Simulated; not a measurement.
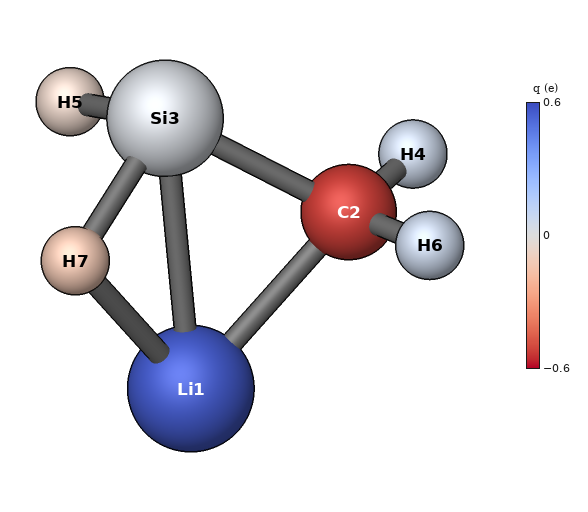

Atoms are coloured by their Mulliken charges. The species is neutral and a spin doublet. Computed geometry: PBE-D4/def2-SVP optimisation. No frequency run is at hand to confirm it as a minimum. Properties computed with UKS PBE-D4/def2-SVP.

Q: Which atom carries the highest charge (most positive or least negative)?

A: Li1 (0.55 e).

Q: And the lowest?

A: C2 (−0.52 e).

Give the Mulliken charges atom by atom.

```
atom  value (e)
 Li1       0.55
  C2      −0.52
 Si3       0.02
  H4       0.07
  H5      −0.06
  H6       0.07
  H7      −0.13
```

Mulliken values depend strongly on the basis set and can even reverse the polarity of a bond.

Timing: the run behind this (7 atoms in its input) took 20 s of wall time on 2 threads of Arm Neoverse V2. The host was shared, so the time is rough. The program was a development build.
